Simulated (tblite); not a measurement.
## Run report: C$_{5}$H$_{4}$N (charge −1), geometry relaxation

- system: C$_{5}$H$_{4}$N, charge −1, SMILES C1=C[CH-]C=CN=1
- method: GFN2-xTB geometry optimisation, gas phase (tblite 0.8.0)

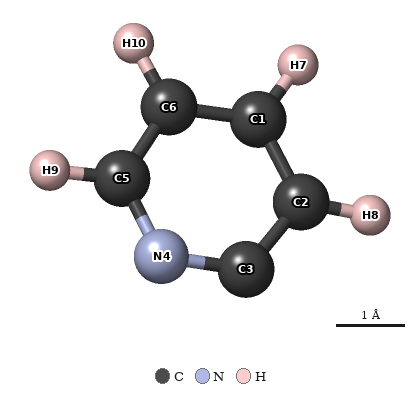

The structure as given in the input (ball-and-stick view, seen at a tilt; atoms are numbered from 1 in the order of the input). Bond lengths as drawn: C–C 1.37 to 1.42 Å, C–H 1.07 to 1.11 Å and C–N 1.30 to 1.32 Å.

Input file
```
{"job": {"kind": "relax", "xc": "GFN2-xTB", "basis": "xTB"}, "charge": -1, "multiplicity": 1}
C     -0.377400     1.120300     0.008000
C     -1.287800     0.074300    -0.196200
C     -0.744700    -1.239000    -0.182700
N      0.527700    -1.494900    -0.049500
C      1.364500    -0.494100     0.160300
C      0.949500     0.842600     0.169700
H     -0.754600     2.163800     0.018900
H     -2.336200     0.243800    -0.302100
H      2.434700    -0.753800     0.274600
H      1.683400     1.637900     0.333400
```

The first line tells a small driver script what to run in tblite; the rest is the geometry in Å.

Command:
```bash
OMP_NUM_THREADS=1 python <driver script> task.json out
```

Output
```
step      E/eV     max force
  0    -428.21721    4.514
  1    -428.44314    1.731
  2    -428.50019    0.615
  3    -428.52028    0.331
  4    -428.53048    0.281
  5    -428.53473    0.199
  6    -428.53692    0.117
  7    -428.53773    0.083
  8    -428.53798    0.036
  9    -428.53806    0.029
 10    -428.53812    0.023
 11    -428.53819    0.028
 12    -428.53823    0.018
 13    -428.53825    0.010
```

Trajectory as extended XYZ (Å, eV, eV/Å), 11 of the 14 frames kept, from step=0 to step=13
```
10
Properties=species:S:1:pos:R:3:forces:R:3 step=0 energy=-428.21721
C    -0.3774    1.1203    0.0080   -2.1890   0.2470  -0.4360
C    -1.2878    0.0743   -0.1962    2.6900   0.7430   0.6660
C    -0.7447   -1.2390   -0.1827   -4.1300  -1.6400  -0.7930
N     0.5277   -1.4949   -0.0495    2.4670   0.1780   0.5000
C     1.3645   -0.4941    0.1603    0.2100   0.6790  -0.2440
C     0.9495    0.8426    0.1697    1.4280  -0.5320   0.3140
H    -0.7546    2.1638    0.0189    0.3260  -0.0440   0.0260
H    -2.3362    0.2438   -0.3021   -0.5970   0.1560  -0.0980
H     2.4347   -0.7538    0.2746   -0.1520   0.1960   0.0590
H     1.6834    1.6379    0.3334   -0.0530   0.0180   0.0060
10
Properties=species:S:1:pos:R:3:forces:R:3 step=1 energy=-428.44314
C    -0.4087    1.1238    0.0018    1.5930   0.6470   0.2000
C    -1.2494    0.0849   -0.1867   -0.7610  -0.6690   0.0430
C    -0.8037   -1.2624   -0.1940    0.3030  -1.2660  -0.1840
N     0.5629   -1.4924   -0.0423   -1.2830  -0.0470  -0.0080
C     1.3675   -0.4844    0.1568    0.3110   0.1820  -0.1660
C     0.9699    0.8350    0.1741   -0.8250   0.6460   0.0100
H    -0.7500    2.1631    0.0193    0.0770   0.1350   0.0090
H    -2.3447    0.2460   -0.3035    0.4900   0.0630   0.0150
H     2.4325   -0.7509    0.2754    0.0050   0.1860   0.0550
H     1.6826    1.6381    0.3334    0.0910   0.1240   0.0280
10
Properties=species:S:1:pos:R:3:forces:R:3 step=3 energy=-428.52028
C    -0.3882    1.1310    0.0032   -0.2020  -0.1470  -0.0320
C    -1.2513    0.0717   -0.1816    0.1840  -0.2580   0.0940
C    -0.8095   -1.2961   -0.2014   -0.1730  -0.1020  -0.0890
N     0.5407   -1.4893   -0.0399   -0.0830  -0.0140   0.0500
C     1.3665   -0.4801    0.1499   -0.2680   0.1280  -0.1090
C     0.9623    0.8484    0.1766    0.2210  -0.0210   0.0440
H    -0.7464    2.1681    0.0198    0.0910   0.0180   0.0050
H    -2.3330    0.2492   -0.3035    0.2550   0.0920   0.0060
H     2.4323   -0.7446    0.2771   -0.1390   0.1400   0.0060
H     1.6855    1.6425    0.3343    0.1140   0.1650   0.0250
10
Properties=species:S:1:pos:R:3:forces:R:3 step=4 energy=-428.53048
C    -0.3874    1.1295    0.0027   -0.1850  -0.2110   0.0000
C    -1.2472    0.0621   -0.1778    0.1600  -0.0200   0.0390
C    -0.8154   -1.3084   -0.2057   -0.1220   0.0930  -0.0180
N     0.5325   -1.4885   -0.0380    0.1540  -0.0510   0.0190
C     1.3599   -0.4760    0.1452   -0.1430  -0.0620  -0.0220
C     0.9655    0.8519    0.1784    0.0710   0.0410  -0.0080
H    -0.7432    2.1701    0.0200    0.0590  -0.0890  -0.0030
H    -2.3238    0.2522   -0.3033    0.1480   0.0670   0.0020
H     2.4291   -0.7395    0.2778   -0.2300   0.1110  -0.0220
H     1.6889    1.6476    0.3351    0.0890   0.1200   0.0120
10
Properties=species:S:1:pos:R:3:forces:R:3 step=5 energy=-428.53473
C    -0.3881    1.1257    0.0029   -0.0390  -0.0430   0.0380
C    -1.2437    0.0574   -0.1756    0.0420  -0.0040  -0.0080
C    -0.8193   -1.3133   -0.2079   -0.0180   0.1190   0.0210
N     0.5305   -1.4890   -0.0370    0.1220  -0.0930  -0.0150
C     1.3551   -0.4757    0.1428   -0.0810   0.0220   0.0290
C     0.9666    0.8552    0.1789    0.0280  -0.0310  -0.0280
H    -0.7408    2.1694    0.0201    0.0260  -0.1480  -0.0070
H    -2.3170    0.2547   -0.3032    0.0700   0.0510  -0.0020
H     2.4237   -0.7353    0.2777   -0.1850   0.0680  -0.0250
H     1.6919    1.6518    0.3357    0.0350   0.0600  -0.0030
10
Properties=species:S:1:pos:R:3:forces:R:3 step=6 energy=-428.53692
C    -0.3883    1.1234    0.0038    0.0610   0.0110   0.0460
C    -1.2416    0.0546   -0.1747    0.0080   0.0470  -0.0170
C    -0.8209   -1.3139   -0.2086    0.0540   0.0280   0.0290
N     0.5309   -1.4910   -0.0368    0.0320  -0.0450  -0.0280
C     1.3511   -0.4749    0.1421   -0.0130  -0.0090   0.0400
C     0.9675    0.8564    0.1786   -0.0190   0.0180  -0.0240
H    -0.7392    2.1662    0.0200   -0.0100  -0.1160  -0.0060
H    -2.3120    0.2570   -0.3032    0.0030   0.0380  -0.0070
H     2.4176   -0.7318    0.2773   -0.1020   0.0350  -0.0170
H     1.6940    1.6550    0.3359   -0.0140  -0.0060  -0.0170
10
Properties=species:S:1:pos:R:3:forces:R:3 step=8 energy=-428.53798
C    -0.3867    1.1224    0.0058    0.0260   0.0060   0.0130
C    -1.2400    0.0552   -0.1748    0.0020   0.0050  -0.0030
C    -0.8196   -1.3131   -0.2078    0.0120  -0.0200   0.0040
N     0.5321   -1.4931   -0.0377   -0.0160   0.0090  -0.0080
C     1.3484   -0.4748    0.1433    0.0070  -0.0020   0.0130
C     0.9679    0.8571    0.1778    0.0040   0.0010   0.0030
H    -0.7393    2.1609    0.0197   -0.0340  -0.0120   0.0000
H    -2.3099    0.2596   -0.3035   -0.0010   0.0270  -0.0060
H     2.4118   -0.7291    0.2765    0.0120   0.0040   0.0000
H     1.6943    1.6560    0.3352   -0.0120  -0.0180  -0.0160
10
Properties=species:S:1:pos:R:3:forces:R:3 step=9 energy=-428.53806
C    -0.3862    1.1224    0.0062   -0.0010  -0.0050   0.0040
C    -1.2398    0.0555   -0.1750    0.0030  -0.0050   0.0010
C    -0.8193   -1.3133   -0.2076   -0.0070  -0.0070  -0.0020
N     0.5321   -1.4931   -0.0380   -0.0050   0.0070   0.0000
C     1.3483   -0.4748    0.1437    0.0060  -0.0030   0.0050
C     0.9681    0.8570    0.1778    0.0050  -0.0060   0.0060
H    -0.7400    2.1602    0.0197   -0.0290   0.0000   0.0020
H    -2.3099    0.2603   -0.3037    0.0080   0.0240  -0.0050
H     2.4116   -0.7289    0.2764    0.0190   0.0010   0.0020
H     1.6940    1.6556    0.3348    0.0020  -0.0060  -0.0120
10
Properties=species:S:1:pos:R:3:forces:R:3 step=10 energy=-428.53812
C    -0.3858    1.1224    0.0066   -0.0200  -0.0100  -0.0020
C    -1.2396    0.0555   -0.1750    0.0020  -0.0080   0.0040
C    -0.8192   -1.3135   -0.2075   -0.0150   0.0050  -0.0060
N     0.5320   -1.4930   -0.0382    0.0050   0.0020   0.0050
C     1.3484   -0.4749    0.1441    0.0050  -0.0060  -0.0010
C     0.9683    0.8568    0.1779    0.0020  -0.0050   0.0080
H    -0.7411    2.1597    0.0197   -0.0210   0.0020   0.0030
H    -2.3096    0.2613   -0.3039    0.0130   0.0190  -0.0040
H     2.4118   -0.7287    0.2764    0.0170  -0.0020   0.0020
H     1.6938    1.6553    0.3343    0.0120   0.0030  -0.0090
10
Properties=species:S:1:pos:R:3:forces:R:3 step=12 energy=-428.53823
C    -0.3857    1.1219    0.0074   -0.0170  -0.0050  -0.0040
C    -1.2392    0.0552   -0.1749   -0.0040  -0.0030   0.0040
C    -0.8196   -1.3140   -0.2076   -0.0040   0.0110  -0.0070
N     0.5318   -1.4929   -0.0382    0.0090  -0.0070   0.0110
C     1.3488   -0.4752    0.1448    0.0010  -0.0020  -0.0080
C     0.9685    0.8565    0.1784   -0.0040   0.0020   0.0050
H    -0.7444    2.1584    0.0199   -0.0010  -0.0030   0.0050
H    -2.3084    0.2645   -0.3046    0.0040   0.0030  -0.0040
H     2.4128   -0.7283    0.2764    0.0020  -0.0050   0.0010
H     1.6943    1.6549    0.3327    0.0150   0.0080  -0.0030
10
Properties=species:S:1:pos:R:3:forces:R:3 step=13 energy=-428.53825
C    -0.3859    1.1217    0.0074   -0.0040   0.0000   0.0000
C    -1.2393    0.0550   -0.1747   -0.0030   0.0000   0.0020
C    -0.8197   -1.3139   -0.2078    0.0030   0.0030  -0.0040
N     0.5319   -1.4930   -0.0380    0.0040  -0.0040   0.0080
C     1.3489   -0.4753    0.1448    0.0000   0.0020  -0.0050
C     0.9684    0.8565    0.1787   -0.0030   0.0030   0.0020
H    -0.7451    2.1581    0.0201    0.0010  -0.0030   0.0050
H    -2.3081    0.2652   -0.3049   -0.0030  -0.0010  -0.0040
H     2.4131   -0.7283    0.2765   -0.0030  -0.0040   0.0000
H     1.6947    1.6550    0.3323    0.0070   0.0030  -0.0030
```

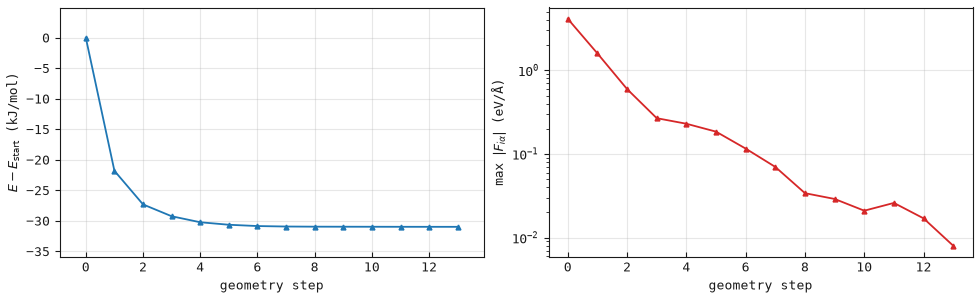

Progress of the relaxation, step by step (steps are counted from 0).

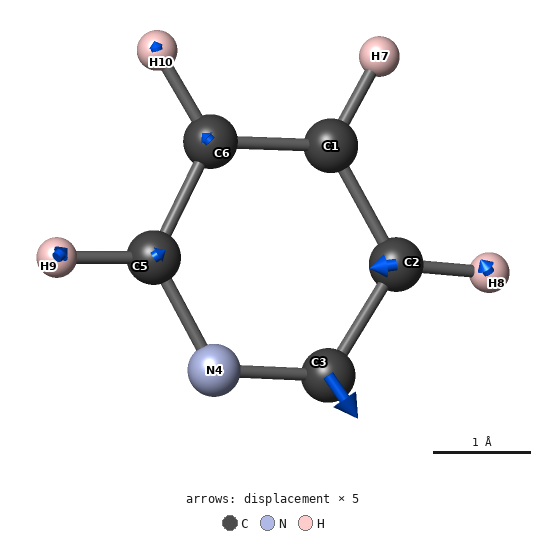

The starting structure with the displacements as blue arrows, magnified 5 times (ball-and-stick view, seen at a tilt). The two geometries are laid on each other by the best rigid fit. Over 13 geometry steps the energy falls by 31.0 kJ/mol. Largest force component: 4.1 eV/Å at the start, 0.008 eV/Å at the end. The atom that moves furthest after the best rigid fit is C3 (0.11 Å). Largest moves by element: C 0.11 Å, H 0.04 Å, N 0.01 Å. Among the contacts that change: C3–N4 1.305 → 1.374 Å, C2–H8 1.067 → 1.097 Å, C1–C6 1.365 → 1.391 Å, C1–C2 1.402 → 1.378 Å. Among the angles that change: C2–C3–N4 123.7° → 114.2°, C1–C2–C3 116.1° → 124.2°, C1–C2–H8 122.3° → 118.1°. (Atoms are counted from 1 in the order of the input.)

Results in brief

- outcome: converged
- total energy: −428.5383 eV
- hardware: 1 CPU thread, shared host
- peak memory: 0.54 GiB

The GFN2-xTB geometry optimisation behind this (10 atoms in its input) took 0.05 s on one thread of AMD EPYC 7B13. The machine was shared with other jobs, which can slow a run.
